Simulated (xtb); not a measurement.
GeBH4OF: calculation of the molecule and its ions (part 1 of 2)

GeBH4OF, computed with GFN1-xTB (xtb 6.7.1).

The run did not end well. The geometry was optimised with GFN2-xTB.

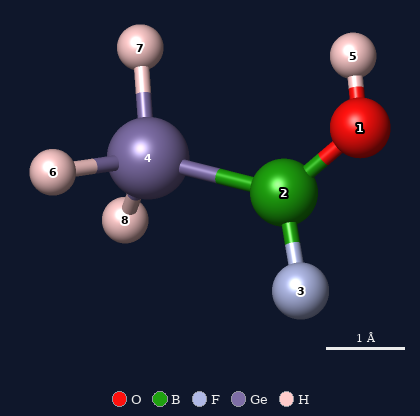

**Figure 1.** The structure as given in the input (ball-and-stick view, seen at a tilt; atoms are numbered from 1 in the order of the input). Sticks mark near contacts.

**The input (mol.coord)**
```
$coord
      3.361407035962      1.350587261270     -1.132059332218  o
      1.951387888072     -0.217299607071      0.229885183061  b
      3.250895852194     -1.806767147755      1.676357147894  f
     -1.884831733963     -0.432709488017      0.339942832559  ge
      2.543004445909      2.543968206232     -2.214399970098  h
     -3.057728047734      0.284932905071      2.802350459253  h
     -3.189479753143      1.257367071542     -1.526936503220  h
     -2.974674584557     -2.980079201274     -0.175158714492  h
$end
```

Hardware: 1 thread of Intel Xeon @ 2.50GHz (Skylake/Cascade Lake), 189 GiB of memory available, shared host.

Launch command:
```bash
xtb --acc 100 --vipea -P 1 -- mol.coord | tee out.txt
```

**The program's output**
```
* xtb version 6.7.1
   ID    Z sym.   atoms
    1    8 o      1
    2    5 b      2
    3    9 f      3
    4   32 ge     4
    5    1 h      5-8

           -------------------------------------------------
          |                Calculation Setup                |
           -------------------------------------------------

          program call               : xtb --acc 100 --vipea -P 1 -- mol.coord
          coordinate file            : mol.coord
          omp threads                :                     1

           -------------------------------------------------
          |                 G F N 1 - x T B                 |
           -------------------------------------------------

      * Hamiltonian:
        H0-scaling (s, p, d)           1.850000    2.250000    2.000000
        zeta-weighting                 0.000000
      * Dispersion:
        s8                             2.400000
        a1                             0.630000
        a2                             5.000000
        s9                             0.000000
      * Repulsion:
        kExp                           1.500000
        rExp                           1.000000
      * Coulomb:
        alpha                          2.000000
        third order                    atomic
        anisotropic                    false
      * Halogen bond correction:
        rad-scale                      1.300000
        damping                        0.440000

          ...................................................
          :                      SETUP                      :
          :.................................................:
          :  # basis functions                  30          :
          :  # atomic orbitals                  29          :
          :  # shells                           17          :
          :  # electrons                        24          :
          :  # halogen bonds                     0          :
          :  max. iterations                   250          :
          :  Hamiltonian                  GFN1-xTB          :
          :  restarted?                      false          :
          :  GBSA solvation                  false          :
          :  PC potential                    false          :
          :  electronic temp.          300.0000000     K    :
          :  accuracy                  100.0000000          :
          :  -> integral cutoff          0.2000000E+02      :
          :  -> integral neglect         0.1000000E-05      :
          :  -> SCF convergence          0.1000000E-03 Eh   :
          :  -> wf. convergence          0.2000000E-02 e    :
          :  Broyden damping             0.4000000          :
          :  net charge                          0          :
          :  unpaired electrons                  0          :
          ...................................................

 iter      E             dE          RMSdq      gap      omega  full diag
   1    -15.1350956 -0.151351E+02  0.657E+00    5.30       0.0  T
   2    -15.2406098 -0.105514E+00  0.343E+00    4.44       1.0  T
   3    -15.2422994 -0.168958E-02  0.136E+00    4.58       1.0  T
   4    -15.2445788 -0.227942E-02  0.369E-01    4.35       1.0  T
   5    -15.2462146 -0.163579E-02  0.662E-02    4.46       1.0  T
   6    -15.2462389 -0.242981E-04  0.306E-02    4.48       1.2  T
   7    -15.2462420 -0.311047E-05  0.158E-02    4.48       2.2  T
   8    -15.2462424 -0.402175E-06  0.517E-03    4.48       6.8  T

   *** convergence criteria satisfied after 8 iterations ***

         #    Occupation            Energy/Eh            Energy/eV
      -------------------------------------------------------------
         1        2.0000           -0.8608689             -23.4254
       ...           ...                  ...                  ...
         6        2.0000           -0.6020990             -16.3839
         7        2.0000           -0.5852521             -15.9255
         8        2.0000           -0.5536226             -15.0648
         9        2.0000           -0.5523891             -15.0313
        10        2.0000           -0.4897463             -13.3267
        11        2.0000           -0.4888467             -13.3022
        12        2.0000           -0.4547305             -12.3738 (HOMO)
        13                         -0.2902428              -7.8979 (LUMO)
        14                         -0.2606044              -7.0914
        15                         -0.2525685              -6.8727
        16                         -0.2290548              -6.2329
        17                         -0.2088633              -5.6835
       ...                                ...                  ...
        29                          0.5836846              15.8829
      -------------------------------------------------------------
                  HL-Gap            0.1644877 Eh            4.4759 eV
             Fermi-level           -0.3724866 Eh          -10.1359 eV

 SCC (total)                   0 d,  0 h,  0 min,  0.014 sec
 SCC setup                      ...        0 min,  0.000 sec (  1.022%)
 Dispersion                     ...        0 min,  0.000 sec (  0.408%)
 classical contributions        ...        0 min,  0.000 sec (  0.154%)
 integral evaluation            ...        0 min,  0.003 sec ( 24.035%)
 iterations                     ...        0 min,  0.004 sec ( 26.712%)
 molecular gradient             ...        0 min,  0.006 sec ( 44.984%)
 printout                       ...        0 min,  0.000 sec (  2.423%)

         :::::::::::::::::::::::::::::::::::::::::::::::::::::
         ::                     SUMMARY                     ::
         :::::::::::::::::::::::::::::::::::::::::::::::::::::
         :: total energy             -15.153706445334 Eh    ::
         :: gradient norm              0.022027919815 Eh/a0 ::
         :: HOMO-LUMO gap              4.475939309570 eV    ::
         ::.................................................::
         :: SCC energy               -15.246242432081 Eh    ::
         :: -> electrostatic           0.073673255633 Eh    ::
         :: repulsion energy           0.094390084440 Eh    ::
         :: dispersion energy         -0.001854097693 Eh    ::
         :: halogen bond corr.         0.000000000000 Eh    ::
         :: add. restraining           0.000000000000 Eh    ::
         :: total charge              -0.000000000000 e     ::
         :::::::::::::::::::::::::::::::::::::::::::::::::::::

           -------------------------------------------------
          |        vertical delta SCC IP calculation        |
           -------------------------------------------------

 iter      E             dE          RMSdq      gap      omega  full diag
   1    -14.6741613 -0.146742E+02  0.159E+00    4.48       0.0  T
   2    -14.6854138 -0.112525E-01  0.128E+00    4.14       1.0  T
   3    -14.6860812 -0.667383E-03  0.743E-01    4.11       1.0  T
   4    -14.6857891  0.292113E-03  0.146E-01    4.01       1.0  T
   5    -14.6861707 -0.381662E-03  0.706E-02    4.10       1.0  T
   6    -14.6862697 -0.989586E-04  0.200E-02    4.08       1.8  T
   7    -14.6862735 -0.377261E-05  0.437E-03    4.07       8.1  T
     SCC iter.                  ...        0 min,  0.003 sec
     gradient                   ...        0 min,  0.006 sec
------------------------------------------------------------------------
empirical IP shift (eV):    4.8455
delta SCC IP (eV):   10.3920
------------------------------------------------------------------------
           -------------------------------------------------
          |        vertical delta SCC EA calculation        |
           -------------------------------------------------

 iter      E             dE          RMSdq      gap      omega  full diag
   1    -15.3179079 -0.153179E+02  0.300E+00    0.91       0.0  T
   2    -15.3890993 -0.711915E-01  0.231E+00    1.38       1.0  T
   3    -15.4071698 -0.180705E-01  0.176E+00    0.91       1.0  T
   4    -15.4081241 -0.954228E-03  0.136E+00    1.25       1.0  T
   5    -15.4214277 -0.133037E-01  0.120E+00    0.86       1.0  T
   6    -15.4496290 -0.282013E-01  0.151E+00    0.66       1.0  T
   7    -16.0582429 -0.608614E+00  0.125E+01    0.06       1.0  T
   8    -15.5277963  0.530447E+00  0.958E+00    0.03       1.0  T
   9    -15.4145417  0.113255E+00  0.159E+00    0.77       1.0  T
  10    -15.4150027 -0.460973E-03  0.160E+00    0.78       1.0  T
  11    -15.4241008 -0.909808E-02  0.115E+00    0.84       1.0  T
  12    -15.4367520 -0.126512E-01  0.127E+00    0.74       1.0  T
  13    -15.4754725 -0.387205E-01  0.179E+00    0.58       1.0  T
  14    -15.4680223  0.745021E-02  0.170E+00    0.60       1.0  T
  15    -15.4365317  0.314906E-01  0.127E+00    0.74       1.0  T
  16    -15.4226909  0.138408E-01  0.120E+00    0.81       1.0  T
  17    -15.4066009  0.160900E-01  0.217E+00    0.67       1.0  T
  18    -15.3742473  0.323535E-01  0.414E+00    0.36       1.0  T
  19    -15.4572256 -0.829783E-01  0.879E+00    0.04       1.0  T
  20   -105.2896080 -0.898324E+02  0.479E+01    0.43       1.0  T
  21    -64.0102355  0.412794E+02  0.331E+01    0.47       1.0  T
  22   -137.6963728 -0.736861E+02  0.397E+01    0.54       1.0  T
  23   -147.5802113 -0.988384E+01  0.390E+01    1.43       1.0  T
  24   -146.2387301  0.134148E+01  0.390E+01    1.24       1.0  T
  25   -147.5119530 -0.127322E+01  0.385E+01    1.10       1.0  T
  26   -132.6675999  0.148444E+02  0.393E+01    0.47       1.0  T
  27   -135.6541177 -0.298652E+01  0.394E+01    0.50       1.0  T
  28   -144.7430729 -0.908896E+01  0.389E+01    0.84       1.0  T
  29   -126.6160731  0.181270E+02  0.391E+01    0.48       1.0  T
  30   -141.7310407 -0.151150E+02  0.391E+01    0.57       1.0  T
  31   -139.5638529  0.216719E+01  0.391E+01    0.47       1.0  T
  32   -146.3489629 -0.678511E+01  0.388E+01    1.01       1.0  T
  33   -147.8973878 -0.154842E+01  0.390E+01    1.16       1.0  T
  34   -147.5271947  0.370193E+00  0.392E+01    1.21       1.0  T
  35   -147.3381615  0.189033E+00  0.392E+01    1.14       1.0  T
  36   -144.9336409  0.240452E+01  0.396E+01    0.79       1.0  T
  37   -133.6989155  0.112347E+02  0.400E+01    0.52       1.0  T
  38    -15.5195553  0.118179E+03  0.254E+00    0.53       1.0  T
  39   -149.8266038 -0.134307E+03  0.662E+01    0.58       1.0  T
  40   -118.2017901  0.316248E+02  0.111E+02    5.50       1.0  T
  41   -117.6997210  0.502069E+00  0.115E+02    6.59       1.0  T
  42   -117.3470121  0.352709E+00  0.118E+02    7.47       1.0  T
  43   -117.6408441 -0.293832E+00  0.116E+02    6.72       1.0  T
  44   -118.7062197 -0.106538E+01  0.109E+02    4.87       1.0  T
  45   -121.0203972 -0.231418E+01  0.101E+02    2.91       1.0  T
  46   -124.5979067 -0.357751E+01  0.953E+01    1.78       1.0  T
  47   -139.5253193 -0.149274E+02  0.795E+01    0.18       1.0  T
  48   -145.2257490 -0.570043E+01  0.688E+01    0.41       1.0  T
  49   -117.5393847  0.276864E+02  0.688E+01    3.06       1.0  T
  50   -128.7511803 -0.112118E+02  0.136E+02    2.56       1.0  T
  51   -128.0570247  0.694156E+00  0.126E+02    2.70       1.0  T
  52   -147.0229211 -0.189659E+02  0.106E+02    3.35       1.0  T
  53   -141.0173468  0.600557E+01  0.130E+02    4.86       1.0  T
  54   -138.9566834  0.206066E+01  0.142E+02    4.75       1.0  T
  55   -138.5878439  0.368839E+00  0.142E+02    4.50       1.0  T
  56   -124.8263032  0.137615E+02  0.156E+02    5.99       1.0  T
  57   -125.7266652 -0.900362E+00  0.143E+02    5.27       1.0  T
  58   -130.6674368 -0.494077E+01  0.122E+02    2.84       1.0  T
  59   -144.2325507 -0.135651E+02  0.107E+02    2.23       1.0  T
  60   -135.4563974  0.877615E+01  0.121E+02    2.11       1.0  T
  61   -137.8693225 -0.241293E+01  0.119E+02    2.01       1.0  T
  62   -138.5722873 -0.702965E+00  0.123E+02    2.26       1.0  T
  63   -139.4675292 -0.895242E+00  0.123E+02    2.31       1.0  T
  64   -143.3441555 -0.387663E+01  0.114E+02    2.43       1.0  T
  65   -143.1426648  0.201491E+00  0.118E+02    2.77       1.0  T
  66   -143.5798498 -0.437185E+00  0.118E+02    2.87       1.0  T
  67   -148.0272103 -0.444736E+01  0.110E+02    4.01       1.0  T
  68   -150.2270549 -0.219984E+01  0.105E+02    4.76       1.0  T
  69   -151.1718344 -0.944780E+00  0.983E+01    5.73       1.0  T
  70   -151.0567667  0.115068E+00  0.980E+01    7.99       1.0  T
```

Cost: the xtb run behind this (8 atoms in its input) lasted 0.66 s of wall time on one thread of Intel Xeon at 2.5 GHz (Skylake/Cascade Lake). The machine was shared with other jobs.
